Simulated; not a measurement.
# 1T-NiCl2 monolayer in a perpendicular field, part 3 of 3

What dipole does a perpendicular field induce in the 1T-NiCl2 monolayer, and does the gap follow? A positive field points along +c.

Plane-wave DFT, PBE-D3(BJ), built-in PAW.

So far, gap on the k-mesh (eV): step 3 (single point, field 0) 1.17.

## 4. Single point, field 0.1 V/Å

The input, input.yaml:

```yaml
crystal:
  lattice:
    - [3.4522873014, 0.0, 0.0]
    - [-1.7261436507, 2.9897685042, 0.0]
    - [0.0, 0.0, 20.6332999108]
  atoms:
    - { symbol: Cl, position: [0.6666666667, 0.3333333333, 0.4361881056], spin: 0.21 }
    - { symbol: Ni, position: [0.0, 0.0, 0.5], spin: 1.47 }
    - { symbol: Cl, position: [0.3333333333, 0.6666666667, 0.5638118944], spin: 0.21 }
magnetization:
  spin_polarized: true
kpoints:
  mp_grid: { grid: [18, 18, 1] }
  band_path:
    path: [[0, 0, 0], [0.5, 0, 0], [0.33333333, 0.33333333, 0], [0, 0, 0]]
    npoints: 16
hamiltonian:
  xc: pbe
  dispersion: d3bj
scf:
  occupations: { method: fermi_dirac, width: 0.02585 }
  convergence: { dr2_threshold: 1.0e-10 }
efield:
  axis: 3
  dipole_correction: true
  ramp_position: 0.97
  ramp_width: 0.06
  amplitude: 0.1
output:
  write_potential: true
  write_density: true
  volumetric_format: npy
```

Run with:

```bash
$ dft run input.yaml --threads 2 --pin off --max-ram 3072MiB --backend cpu --events-out ev --progress --plain --runs-dir out
```

Numbers of over 12 decimals in the logs are rounded to 6 here.

Log:

```text
[...]
Crystal: 3 atoms, lattice volume = 212.967 Å³
Basis set: ecut = 420 eV, 4101 PW (Γ)
Bands: 21, of which v1, the nominal top of the filled ones, is band 16 counted from 1 (15 counted from 0)
Symmetry: 6 space group operations
k-points: 37 of 324 (time reversal used)
[...]
Starting moments: Σ|m| = 1.89 μB on 3 of 3 sites
[...]
k-point 1 ↑: bands = [... 12 lower, -4.8484, -4.7057, -4.4480, -3.2736, -3.2043, 1.7984, 2.8453, 3.2071, ... 1 higher]
  k-point 2 ↑: bands = [... 12 lower, -4.8799, -4.5709, -4.3526, -3.5064, -3.2636, 2.1069, 3.0090, 3.4607, ... 1 higher]
  k-point 36 ↓: bands = [... 12 lower, -3.9309, -3.6450, -3.6437, -1.8400, -1.8387, 3.4542, 5.5426, 5.5704, ... 1 higher]
[key lines of the parts left out:]
SCF converged after 18 iterations
Magnetization: 2.0000 μB (17.0000 up, 15.0000 down)
Free energy (F): -8001.173039 eV
Fermi energy:    -2.614635 eV
Dipole field:    D = 0.019821 V/Å  (p = 0.023328 e·Å, saw-weighted, corrected)
```

Run time: 40 s. Hardware: 2 threads of Arm Neoverse V1, shared host; peak memory 0.66 GiB; 78 s of CPU time.

The dipole is 0.0233 e·Å, and the gap 1.172 eV.

## 5. Atoms held, field -0.1 V/Å

Changes to input.yaml since step 4:

```diff
@@ -27,3 +27,3 @@
   ramp_width: 0.06
-  amplitude: 0.1
+  amplitude: -0.1
 output:
```

Log:

```text
[...]
Crystal: 3 atoms, lattice volume = 212.967 Å³
Basis set: ecut = 420 eV, 4101 PW (Γ)
Bands: 21, of which v1, the nominal top of the filled ones, is band 16 counted from 1 (15 counted from 0)
Symmetry: 6 space group operations
k-points: 37 of 324 (time reversal used)
[...]
Starting moments: Σ|m| = 1.89 μB on 3 of 3 sites
[...]
k-point 1 ↑: bands = [... 12 lower, -4.8484, -4.7057, -4.4480, -3.2736, -3.2042, 1.7984, 2.8453, 3.2071, ... 1 higher]
  k-point 2 ↑: bands = [... 12 lower, -4.8799, -4.5709, -4.3526, -3.5064, -3.2636, 2.1069, 3.0090, 3.4607, ... 1 higher]
  k-point 36 ↓: bands = [... 12 lower, -3.9309, -3.6450, -3.6437, -1.8400, -1.8387, 3.4542, 5.5426, 5.5704, ... 1 higher]
[key lines of the parts left out:]
SCF converged after 18 iterations
Magnetization: 2.0000 μB (17.0000 up, 15.0000 down)
Free energy (F): -8001.173039 eV
Fermi energy:    -2.614635 eV
Dipole field:    D = -0.019821 V/Å  (p = -0.023328 e·Å, saw-weighted, corrected)
```

Elapsed: 42 s, on 2 threads; peak memory 0.66 GiB; 81 s of CPU time.

The dipole is -0.0233 e·Å, and the gap 1.172 eV.

## 6. Response, atoms held

This step: plane-wave DFT, PBE-D3(BJ), built-in PAW; response to a field along the normal, atoms held.

The dipoles give the slope, and the difference of two potentials shows where the field is screened.

This step gave:

```yaml
equivalent_conductor_thickness_p_eps_0ae: 4.090 Å
distance_between_the_outer_atoms: 2.633 Å
```

Dipole of the cell against applied field:

| applied field (V/Å) | dipole of the cell (e·Å) |
| --- | --- |
| -0.1000 | -0.0233 |
| 0.0000 | 3.4e-8 |
| 0.1000 | 0.0233 |

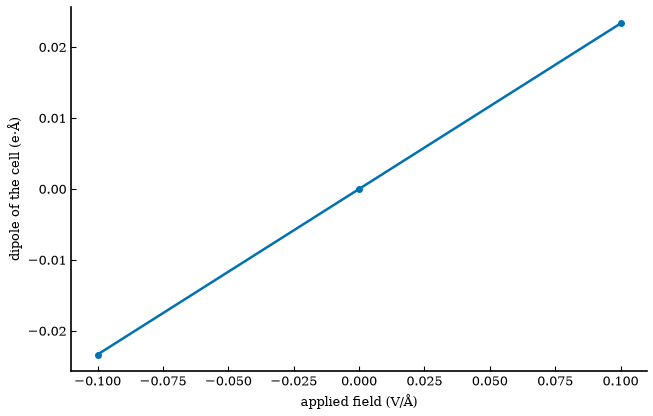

Dipole of the cell against applied field.

The total moment stays at 2 μB for applied field from -0.1 to 0.1 V/Å.

Local field over the applied field, running mean. From the potentials at -0.1 and 0.1 V/Å; running mean over 2.5 Å. The local field over applied field by z:

| z (Å) | local field over applied field |
| --- | --- |
| 5 | 0.999 |
| 6 | 0.984 |
| 7 | 0.870 |
| 8 | 0.563 |
| 9 | 0.254 |
| 10 | 0.124 |
| 11 | 0.153 |
| 12 | 0.350 |
| 13 | 0.690 |
| 14 | 0.934 |
| 15 | 0.993 |
| 16 | 0.999 |

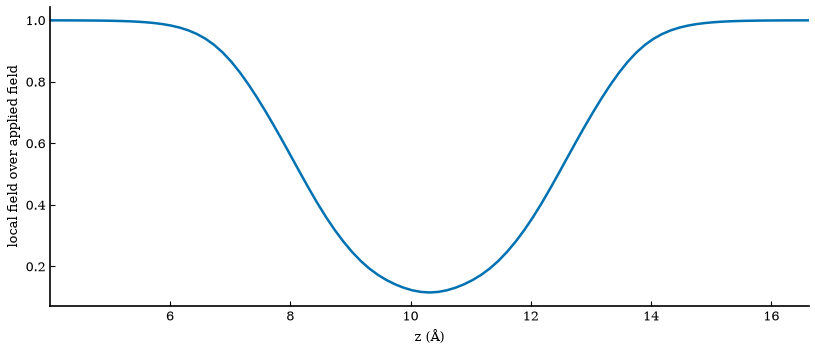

Local field over applied field against z.

Electrons, planar mean, per unit field. Table of induced electron density by z:

| z (Å) | induced electron density (e/Å³ per V/Å) |
| --- | --- |
| 5 | 5.3e-6 |
| 6 | 6.7e-5 |
| 7 | 6.8e-4 |
| 8 | 0.00342 |
| 9 | 0.00139 |
| 10 | -8.9e-4 |
| 11 | 8.1e-4 |
| 12 | -0.00214 |
| 13 | -0.00225 |
| 14 | -3.0e-4 |
| 15 | -2.7e-5 |
| 16 | -2.0e-6 |

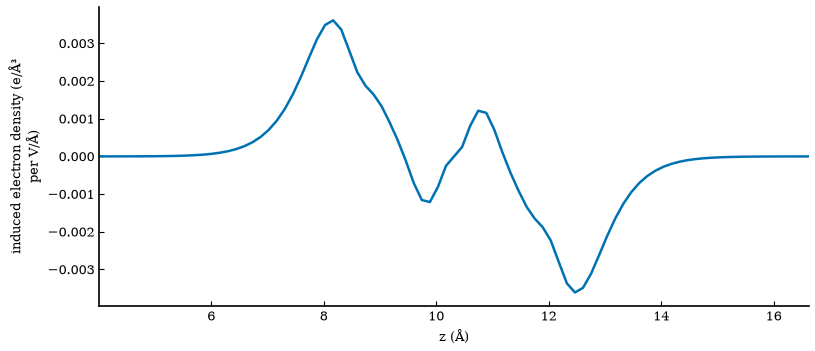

Induced electron density, plotted against z.

By hand: between -0.1 and 0.1 V/Å the dipole changes by 0.04666 e·Å, a slope of 0.2333 e·Å²/V. A perfect conductor of thickness t has p = ε₀AEt, so t = 180.95 × 0.2333 / 10.322 = 4.09 Å (e/ε₀ = 180.95 V·Å, A in Å²).

The induced dipole is that of a conductor 4.09 Å thick.

## 7. Results

```yaml
gap_without_field: 1.17 eV
ionisation_energy_upper_face: 6.55 eV
electron_affinity_upper_face: 5.38 eV
equivalent_conductor_thickness_atoms_held: 4.09 Å
```

In words: The induced dipole equals that of a perfect conductor 4.09 Å thick, while the outer atoms lie 2.63 Å apart; an out-of-plane ε follows only once a thickness t is chosen, by 1 − 1/ε = 4.09 Å / t. The gap stays within 0.01 eV of 1.17 eV over the fields run, up to 0.1 V/Å in size. Semilocal functionals give gaps that are too small, and excitons are not included. The magnetic order is the one reached from the typed start; other orders were not compared.

[Logs are printed without paths, hosts, clocks, repeated set-up lines and the standing remarks that a program may print on its own settings, such as how far it seeks lower states.]

[Hosts, paths, dates, database ids (printed as entryN), source tags and the programs' standing remarks are cut or masked in the printed files.]

[Maps of the electrostatic potential energy from the program leave out the sawtooth potential of an applied field or a dipole correction, so their vacuum need not be flat; planar profiles and work functions include it.]
